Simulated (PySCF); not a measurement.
# C3H8AlN: core binding energies at several levels of theory

How much do the core binding energies of C3H8AlN (`C=[CH][AlH][NH]C`) depend on the level of theory, and what does each level cost?

Computed with PySCF 2.14.0, with density-fitted response routines of our own, on a single molecule in the gas phase. Atoms are numbered from 0 throughout.

## (1) The molecule as given

13 atoms, charge 0, multiplicity 1; geometry from: GFN2-xTB. The atoms were then displaced at random by about 0.01 Å, so the start is not that level's minimum.

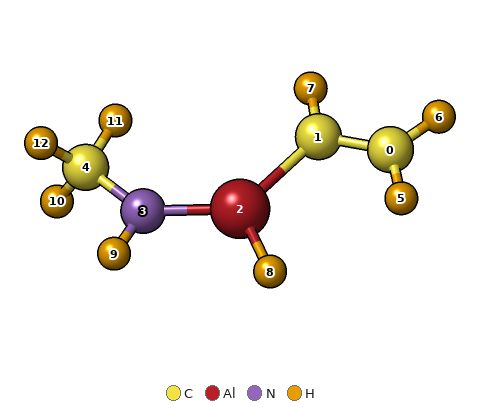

As it starts; carbon yellow, aluminium red, nitrogen purple, hydrogen amber, atoms numbered.

## (2) Geometry optimisation at PBE0-D3(BJ)/def2-SVP

The job: settings as JSON, then the geometry in Å.

```
{"job": {"xc": "PBE0", "basis": "def2-SVP", "d3": "d3bj", "grid": 1, "shake": 0.01, "kind": "geom"}, "charge": 0, "multiplicity": 1}
C      2.918240     0.230310     0.412210
C      1.603170     0.221320     0.747730
Al     0.330130    -0.109430    -0.753250
N     -1.399000    -0.216880    -0.738490
C     -2.504920    -0.120390     0.242210
H      3.191280     0.106110    -0.626140
H      3.718520     0.426180     1.104950
H      1.376220     0.391700     1.795880
H      0.977210    -0.292140    -2.119820
H     -1.839230    -0.408310    -1.642910
H     -3.198610     0.701590     0.022420
H     -2.058470     0.084180     1.236510
H     -3.108710    -1.031140     0.308370
```

The run is started by

```sh
$ OMP_NUM_THREADS=1 python probes_run.py task.json out
```

One launch serves the whole session: the jobs run in the order shown.

What it wrote:

```text
step   0  E = -415.77809351  max force = 0.053106
step   1  E = -415.78297695  max force = 0.028223
step   2  E = -415.78542822  max force = 0.005252
step   3  E = -415.78556246  max force = 0.006173
step   4  E = -415.78579050  max force = 0.001354
step   5  E = -415.78580996  max force = 0.000421
step   6  E = -415.78581878  max force = 0.000208
optimisation converged
```

Wall time 28 s (1 thread of Arm Neoverse V2, shared host); peak memory 0.47 GiB.

Relaxation path:

```tsv
step	energy from step 0 (eV)	largest force component (eV/Å)
0	0.0000	2.7308
1	-0.1329	1.4513
2	-0.1996	0.2701
3	-0.2032	0.3174
4	-0.2094	0.0696
5	-0.2100	0.0216
6	-0.2102	0.0107
```

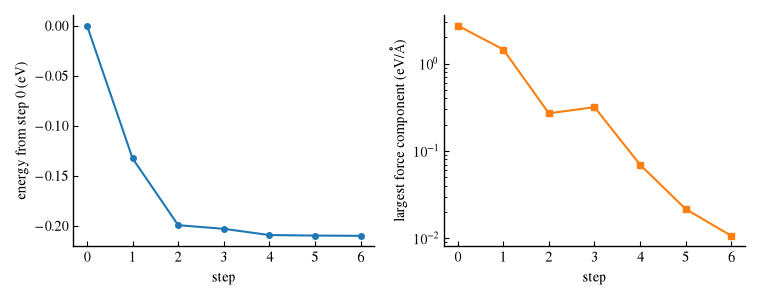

Energy and force, step by step.

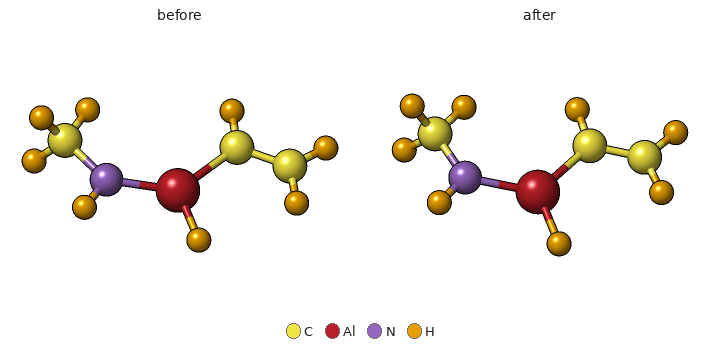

The geometry before (left) and after (right).

Close pairs (by a distance rule), those that changed most:

```tsv
bond	before (Å)	after (Å)	change (Å)
Al2–H8	1.523	1.588	+0.065
C1–Al2	1.996	1.945	-0.051
Al2–N3	1.733	1.779	+0.046
N3–C4	1.481	1.443	-0.038
C0–H6	1.076	1.098	+0.022
C0–H5	1.081	1.098	+0.017
C0–C1	1.357	1.343	-0.014
C1–H7	1.086	1.099	+0.014
```

The next job starts from the end point, and lists it.

```tsv
at the end point	value
point group (found at 0.08 Å tolerance)	Cs
rotational constants (GHz, main isotopes)	9.700, 1.894, 1.601
dipole moment (D)	1.03
```

## (3) Core holes by ΔSCF: SCAN, X2C

The job: settings as JSON, then the geometry in Å.

```
{"job": {"kind": "xps"}, "charge": 0, "multiplicity": 1}
C      2.768204     0.256333     0.495149
C      1.431244     0.193443     0.607966
Al     0.334555    -0.143229    -0.962932
N     -1.437889    -0.238972    -0.844421
C     -2.285191    -0.091222     0.314211
H      3.277370     0.122625    -0.468616
H      3.431561     0.443930     1.349778
H      1.021251     0.341608     1.617263
H      0.995493    -0.341173    -2.393655
H     -1.975891    -0.418915    -1.687425
H     -2.990162     0.756886     0.226493
H     -1.675817     0.096108     1.212518
H     -2.888889    -0.994322     0.523334
```

Level: delta-SCF UKS SCAN, pcX-2 on the ionised atom, pcseg-1 elsewhere, spin-free X2C.

What it wrote:

```text
ground state, core basis on atom 0 (C), 145 functions
  cycle   1  E = -416.55056223  |g| = 6.23e-01
  cycle   2  E = -416.32946744  |g| = 1.08e+00
  cycle   3  E = -416.63827400  |g| = 2.17e-01
  cycle   4  E = -416.65090073  |g| = 4.68e-02
  cycle   5  E = -416.65147225  |g| = 1.53e-02
  cycle   6  E = -416.65150484  |g| = 1.15e-02
  cycle   7  E = -416.65154138  |g| = 1.94e-03
  cycle   8  E = -416.65154341  |g| = 3.84e-04
  E(ground) = -416.69206333 Eh
hole in C 1s of atom 0
  cycle   1  E = -405.39981546  |g| = 1.50e+00
  cycle   2  E = -403.45303572  |g| = 2.14e+00
  cycle   3  E = -405.56255567  |g| = 8.65e-01
  cycle   4  E = -405.91079385  |g| = 3.94e-01
  cycle   5  E = -405.97241726  |g| = 1.58e-01
  cycle   6  E = -405.97218801  |g| = 1.23e-01
  cycle   7  E = -405.98518559  |g| = 1.52e-02
  cycle   8  E = -405.98518362  |g| = 1.84e-02
  cycle   9  E = -405.98542430  |g| = 4.71e-03
  cycle  10  E = -405.98547226  |g| = 3.10e-03
  cycle  11  E = -405.98550154  |g| = 3.10e-03
  cycle  12  E = -405.98552139  |g| = 2.30e-03
  cycle  13  E = -405.98552757  |g| = 6.52e-04
  cycle  14  E = -405.98552803  |g| = 1.97e-04
  E(ion) = -406.02500869 Eh   <S^2> = 0.8461   hole on atom = 1.000   binding energy = 290.265 eV
ground state, core basis on atom 1 (C), 145 functions
  cycle   1  E = -416.65274928  |g| = 6.23e-02
  cycle   2  E = -416.65187647  |g| = 6.35e-02
  cycle   3  E = -416.65252609  |g| = 3.99e-02
  cycle   4  E = -416.65297855  |g| = 2.62e-03
  cycle   5  E = -416.65298034  |g| = 7.07e-04
  cycle   6  E = -416.65298030  |g| = 2.94e-04
  E(ground) = -416.69337477 Eh
hole in C 1s of atom 1
  cycle   1  E = -405.42619470  |g| = 1.51e+00
  cycle   2  E = -403.30803518  |g| = 2.14e+00
  cycle   3  E = -405.52519993  |g| = 9.16e-01
  cycle   4  E = -405.95155186  |g| = 3.52e-01
  cycle   5  E = -405.99831909  |g| = 1.59e-01
  cycle   6  E = -406.00418026  |g| = 8.39e-02
  cycle   7  E = -406.01066202  |g| = 1.57e-02
  cycle   8  E = -406.01087928  |g| = 1.02e-02
  cycle   9  E = -406.01097173  |g| = 5.57e-03
  cycle  10  E = -406.01103585  |g| = 3.59e-03
  cycle  11  E = -406.01108286  |g| = 3.01e-03
  cycle  12  E = -406.01111522  |g| = 1.79e-03
  cycle  13  E = -406.01113158  |g| = 1.13e-03
  cycle  14  E = -406.01113421  |g| = 3.06e-04
  E(ion) = -406.05076119 Eh   <S^2> = 0.8349   hole on atom = 1.000   binding energy = 289.600 eV
ground state, core basis on atom 2 (Al), 156 functions
  cycle   1  E = -416.72366223  |g| = 2.41e-01
  cycle   2  E = -416.72347995  |g| = 5.17e-02
  cycle   3  E = -416.72237487  |g| = 7.49e-02
  cycle   4  E = -416.72386494  |g| = 1.89e-02
  cycle   5  E = -416.72395005  |g| = 1.02e-03
  cycle   6  E = -416.72395140  |g| = 2.65e-04
  E(ground) = -416.72803538 Eh
hole in Al 1s of atom 2
  cycle   1  E = -358.16568218  |g| = 3.97e+00
  cycle   2  E = -358.17484350  |g| = 2.07e+00
  cycle   3  E = -358.69445997  |g| = 8.75e-01
  cycle   4  E = -359.03508211  |g| = 5.02e-01
  cycle   5  E = -359.14899885  |g| = 1.83e-01
  cycle   6  E = -359.16625779  |g| = 7.48e-02
  cycle   7  E = -359.16885327  |g| = 3.96e-02
  cycle   8  E = -359.16967747  |g| = 1.41e-02
  cycle   9  E = -359.16978794  |g| = 2.87e-03
  cycle  10  E = -359.16979384  |g| = 1.07e-03
  cycle  11  E = -359.16979589  |g| = 5.88e-04
  cycle  12  E = -359.16979624  |g| = 3.74e-04
  E(ion) = -359.17788308 Eh   <S^2> = 0.7532   hole on atom = 1.000   binding energy = 1566.019 eV
hole in Al 2p of atom 2
  cycle   1  E = -413.49984037  |g| = 1.07e+00
  cycle   2  E = -413.30349566  |g| = 1.04e+00
  cycle   3  E = -413.65974046  |g| = 4.41e-01
  cycle   4  E = -413.77011627  |g| = 1.48e-01
  cycle   5  E = -413.77755614  |g| = 7.40e-02
  cycle   6  E = -413.78044453  |g| = 2.93e-02
  cycle   7  E = -413.78091975  |g| = 1.22e-02
  cycle   8  E = -413.78099372  |g| = 6.95e-03
  cycle   9  E = -413.78102559  |g| = 1.67e-03
  cycle  10  E = -413.78103132  |g| = 1.27e-03
  cycle  11  E = -413.78103701  |g| = 6.78e-04
  cycle  12  E = -413.78103777  |g| = 2.60e-04
  E(ion) = -413.79214088 Eh   <S^2> = 0.7616   hole on atom = 1.003   binding energy = 79.890 eV
  2p3/2 = 79.467 eV   2p1/2 = 80.005 eV
ground state, core basis on atom 3 (N), 145 functions
  cycle   1  E = -416.66568368  |g| = 7.52e-02
  cycle   2  E = -416.66546749  |g| = 3.85e-02
  cycle   3  E = -416.66523126  |g| = 5.04e-02
  cycle   4  E = -416.66579576  |g| = 3.28e-03
  cycle   5  E = -416.66579642  |g| = 6.76e-04
  cycle   6  E = -416.66579568  |g| = 2.60e-04
  E(ground) = -416.70446791 Eh
hole in N 1s of atom 3
  cycle   1  E = -401.10432176  |g| = 1.87e+00
  cycle   2  E = -400.44063019  |g| = 2.09e+00
  cycle   3  E = -401.76633803  |g| = 3.85e-01
  cycle   4  E = -401.79163349  |g| = 2.20e-01
  cycle   5  E = -401.81945851  |g| = 8.11e-02
  cycle   6  E = -401.82297667  |g| = 3.07e-02
  cycle   7  E = -401.82349045  |g| = 5.67e-03
  cycle   8  E = -401.82350937  |g| = 2.45e-03
  cycle   9  E = -401.82351272  |g| = 1.03e-03
  cycle  10  E = -401.82351394  |g| = 2.96e-04
  E(ion) = -401.86186822 Eh   <S^2> = 0.7656   hole on atom = 1.000   binding energy = 403.888 eV
ground state, core basis on atom 4 (C), 145 functions
  cycle   1  E = -416.65058894  |g| = 5.59e-02
  cycle   2  E = -416.65058811  |g| = 1.03e-02
  cycle   3  E = -416.65056438  |g| = 1.47e-02
  cycle   4  E = -416.65061355  |g| = 2.24e-03
  cycle   5  E = -416.65061194  |g| = 4.46e-04
  E(ground) = -416.69043348 Eh
hole in C 1s of atom 4
  cycle   1  E = -405.38565385  |g| = 1.50e+00
  cycle   2  E = -403.82766250  |g| = 2.12e+00
  cycle   3  E = -405.67796756  |g| = 6.76e-01
  cycle   4  E = -405.86906205  |g| = 4.01e-01
  cycle   5  E = -405.93758994  |g| = 9.34e-02
  cycle   6  E = -405.94013960  |g| = 4.75e-02
  cycle   7  E = -405.94121445  |g| = 2.10e-02
  cycle   8  E = -405.94143777  |g| = 1.06e-02
  cycle   9  E = -405.94151046  |g| = 3.73e-03
  cycle  10  E = -405.94152506  |g| = 1.64e-03
  cycle  11  E = -405.94152763  |g| = 4.01e-04
  E(ion) = -405.98033850 Eh   <S^2> = 0.7714   hole on atom = 1.000   binding energy = 291.437 eV
```

Run time: 34 s. Hardware: 1 thread of Arm Neoverse V2, shared host; peak memory 0.5 GiB.

The holes in one table. −ε is the ground-state orbital energy:

```tsv
hole	stands for	environment	ΔSCF (eV; 2p as the shell's mean)	−ε (eV)	⟨S²⟩
C1s on C0	C0	terminal =CH2 carbon	290.27	273.8	0.846
C1s on C1	C1	alkene CH	289.60	273.1	0.835
Al1s on Al2	Al2	aluminium bonded to C, N, H	1566.02	1517.4	0.753
Al2p on Al2	Al2	aluminium bonded to C, N, H	79.65	70.0	0.762
N1s on N3	N3	nitrogen bonded to C, Al, H	403.89	385.3	0.766
C1s on C4	C4	methyl carbon bonded to N	291.44	274.2	0.771
```

With the spin-orbit splitting: Al2 2p3/2 79.47, 2p1/2 80.00 eV. The table gives each 2p level as the mean over the whole 2p shell (two parts 2p3/2, one part 2p1/2), which differs a little from the single hole in the log.

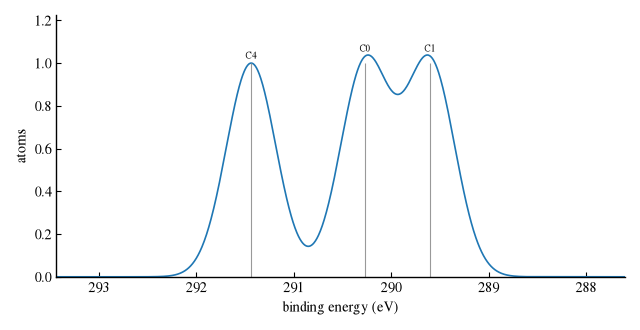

The C1s photoelectron lines, weighted by the number of atoms. Lines are broadened to a width of 0.60 eV (Gaussian).

## (4) Core holes by ΔSCF: B3LYP, X2C

Same as in step 3 but for these lines:

```diff
@@ -1,2 +1,2 @@
-{"job": {"kind": "xps"}, "charge": 0, "multiplicity": 1}
+{"job": {"kind": "xps", "xc": "B3LYP"}, "charge": 0, "multiplicity": 1}
 C      2.768204     0.256333     0.495149
```

Method: delta-SCF UKS B3LYP, pcX-2 on the ionised atom, pcseg-1 elsewhere, spin-free X2C.

What it wrote:

```text
ground state, core basis on atom 0 (C), 145 functions
  cycle   1  E = -416.72323446  |g| = 5.30e-01
  cycle   2  E = -416.61937962  |g| = 8.35e-01
  cycle   3  E = -416.79108323  |g| = 1.25e-01
  cycle   4  E = -416.79475385  |g| = 3.62e-02
  cycle   5  E = -416.79509617  |g| = 4.98e-03
  cycle   6  E = -416.79510325  |g| = 2.23e-03
  cycle   7  E = -416.79510399  |g| = 5.62e-04
  cycle   8  E = -416.79510374  |g| = 7.64e-05
  E(ground) = -416.79495001 Eh
hole in C 1s of atom 0
  cycle   1  E = -405.54735837  |g| = 1.51e+00
  cycle   2  E = -403.71954395  |g| = 2.12e+00
  cycle   3  E = -405.74603329  |g| = 8.34e-01
  cycle   4  E = -406.07109596  |g| = 3.30e-01
  cycle   5  E = -406.11568184  |g| = 1.15e-01
  cycle   6  E = -406.12090932  |g| = 3.86e-02
  cycle   7  E = -406.12196953  |g| = 5.17e-03
  cycle   8  E = -406.12200069  |g| = 4.01e-03
  cycle   9  E = -406.12201735  |g| = 1.79e-03
  cycle  10  E = -406.12202409  |g| = 1.08e-03
  cycle  11  E = -406.12202829  |g| = 5.91e-04
  cycle  12  E = -406.12202823  |g| = 3.60e-04
  E(ion) = -406.12175587 Eh   <S^2> = 0.7784   hole on atom = 1.000   binding energy = 290.432 eV
ground state, core basis on atom 1 (C), 145 functions
  cycle   1  E = -416.79607780  |g| = 4.29e-02
  cycle   2  E = -416.79594241  |g| = 2.79e-02
  cycle   3  E = -416.79598037  |g| = 2.50e-02
  cycle   4  E = -416.79614229  |g| = 2.77e-03
  cycle   5  E = -416.79614447  |g| = 2.21e-04
  E(ground) = -416.79587450 Eh
hole in C 1s of atom 1
  cycle   1  E = -405.57296028  |g| = 1.51e+00
  cycle   2  E = -403.53759465  |g| = 2.13e+00
  cycle   3  E = -405.72729501  |g| = 8.73e-01
  cycle   4  E = -406.10380405  |g| = 3.08e-01
  cycle   5  E = -406.14219040  |g| = 1.15e-01
  cycle   6  E = -406.14828252  |g| = 2.96e-02
  cycle   7  E = -406.14877585  |g| = 8.46e-03
  cycle   8  E = -406.14883056  |g| = 3.55e-03
  cycle   9  E = -406.14885072  |g| = 2.11e-03
  cycle  10  E = -406.14886196  |g| = 1.10e-03
  cycle  11  E = -406.14886658  |g| = 6.61e-04
  cycle  12  E = -406.14886684  |g| = 1.23e-04
  E(ion) = -406.14849809 Eh   <S^2> = 0.7759   hole on atom = 1.000   binding energy = 289.730 eV
ground state, core basis on atom 2 (Al), 156 functions
  cycle   1  E = -416.84008916  |g| = 1.37e-01
  cycle   2  E = -416.84016927  |g| = 3.17e-02
  cycle   3  E = -416.84019382  |g| = 2.12e-02
  cycle   4  E = -416.84025703  |g| = 8.85e-03
  cycle   5  E = -416.84027646  |g| = 9.96e-04
  cycle   6  E = -416.84027657  |g| = 1.48e-04
  E(ground) = -416.84015297 Eh
hole in Al 1s of atom 2
  cycle   1  E = -358.30949727  |g| = 4.02e+00
  cycle   2  E = -358.49562831  |g| = 1.99e+00
  cycle   3  E = -359.00953579  |g| = 7.54e-01
  cycle   4  E = -359.22812030  |g| = 4.48e-01
  cycle   5  E = -359.31801965  |g| = 1.35e-01
  cycle   6  E = -359.32731885  |g| = 4.46e-02
  cycle   7  E = -359.32828759  |g| = 1.64e-02
  cycle   8  E = -359.32841247  |g| = 5.78e-03
  cycle   9  E = -359.32843187  |g| = 6.35e-04
  cycle  10  E = -359.32843172  |g| = 3.23e-04
  E(ion) = -359.32829424 Eh   <S^2> = 0.7523   hole on atom = 1.000   binding energy = 1564.977 eV
hole in Al 2p of atom 2
  cycle   1  E = -413.62419359  |g| = 1.08e+00
  cycle   2  E = -413.56191660  |g| = 9.36e-01
  cycle   3  E = -413.83723346  |g| = 3.40e-01
  cycle   4  E = -413.89657990  |g| = 1.11e-01
  cycle   5  E = -413.90097407  |g| = 4.78e-02
  cycle   6  E = -413.90219534  |g| = 1.41e-02
  cycle   7  E = -413.90230684  |g| = 4.00e-03
  cycle   8  E = -413.90231700  |g| = 1.60e-03
  cycle   9  E = -413.90231921  |g| = 5.67e-04
  cycle  10  E = -413.90232066  |g| = 3.50e-04
  E(ion) = -413.90217759 Eh   <S^2> = 0.7566   hole on atom = 1.003   binding energy = 79.946 eV
  2p3/2 = 79.676 eV   2p1/2 = 80.123 eV
ground state, core basis on atom 3 (N), 145 functions
  cycle   1  E = -416.80773573  |g| = 5.31e-02
  cycle   2  E = -416.80773383  |g| = 1.67e-02
  cycle   3  E = -416.80768797  |g| = 2.25e-02
  cycle   4  E = -416.80779685  |g| = 2.19e-03
  cycle   5  E = -416.80779869  |g| = 3.88e-04
  E(ground) = -416.80759003 Eh
hole in N 1s of atom 3
  cycle   1  E = -401.25701094  |g| = 1.88e+00
  cycle   2  E = -400.72685269  |g| = 2.04e+00
  cycle   3  E = -401.93663467  |g| = 2.95e-01
  cycle   4  E = -401.96058055  |g| = 1.12e-01
  cycle   5  E = -401.96671269  |g| = 4.32e-02
  cycle   6  E = -401.96762654  |g| = 1.34e-02
  cycle   7  E = -401.96772232  |g| = 2.62e-03
  cycle   8  E = -401.96772550  |g| = 8.70e-04
  cycle   9  E = -401.96772673  |g| = 4.36e-04
  E(ion) = -401.96769293 Eh   <S^2> = 0.7588   hole on atom = 1.000   binding energy = 403.814 eV
ground state, core basis on atom 4 (C), 145 functions
  cycle   1  E = -416.79396901  |g| = 4.53e-02
  cycle   2  E = -416.79387361  |g| = 3.02e-02
  cycle   3  E = -416.79397736  |g| = 2.01e-02
  cycle   4  E = -416.79405893  |g| = 4.56e-03
  cycle   5  E = -416.79406401  |g| = 2.14e-04
  E(ground) = -416.79363149 Eh
hole in C 1s of atom 4
  cycle   1  E = -405.53189369  |g| = 1.51e+00
  cycle   2  E = -404.99626537  |g| = 1.75e+00
  cycle   3  E = -406.05280288  |g| = 2.61e-01
  cycle   4  E = -406.07945613  |g| = 5.67e-02
  cycle   5  E = -406.08006025  |g| = 4.34e-02
  cycle   6  E = -406.08107751  |g| = 5.41e-03
  cycle   7  E = -406.08109469  |g| = 2.30e-03
  cycle   8  E = -406.08109706  |g| = 1.17e-03
  cycle   9  E = -406.08109930  |g| = 3.62e-04
  E(ion) = -406.08079422 Eh   <S^2> = 0.7603   hole on atom = 1.000   binding energy = 291.511 eV
```

Run time: 37 s. Hardware: 1 thread of Arm Neoverse V2, shared host; peak memory 0.63 GiB.

The holes in one table. −ε is the ground-state orbital energy:

```tsv
hole	stands for	environment	ΔSCF (eV; 2p as the shell's mean)	−ε (eV)	⟨S²⟩
C1s on C0	C0	terminal =CH2 carbon	290.43	277.2	0.778
C1s on C1	C1	alkene CH	289.73	276.5	0.776
Al1s on Al2	Al2	aluminium bonded to C, N, H	1564.98	1526.5	0.752
Al2p on Al2	Al2	aluminium bonded to C, N, H	79.82	72.1	0.757
N1s on N3	N3	nitrogen bonded to C, Al, H	403.81	389.0	0.759
C1s on C4	C4	methyl carbon bonded to N	291.51	277.5	0.760
```

With the spin-orbit splitting: Al2 2p3/2 79.68, 2p1/2 80.12 eV. The table gives each 2p level as the mean over the whole 2p shell (two parts 2p3/2, one part 2p1/2), which differs a little from the single hole in the log.

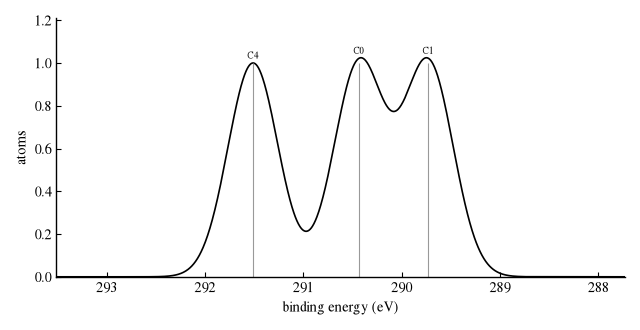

The C1s photoelectron lines, weighted by the number of atoms. Lines are broadened to a width of 0.60 eV (Gaussian).

(Part 1 of 4 ends here.)
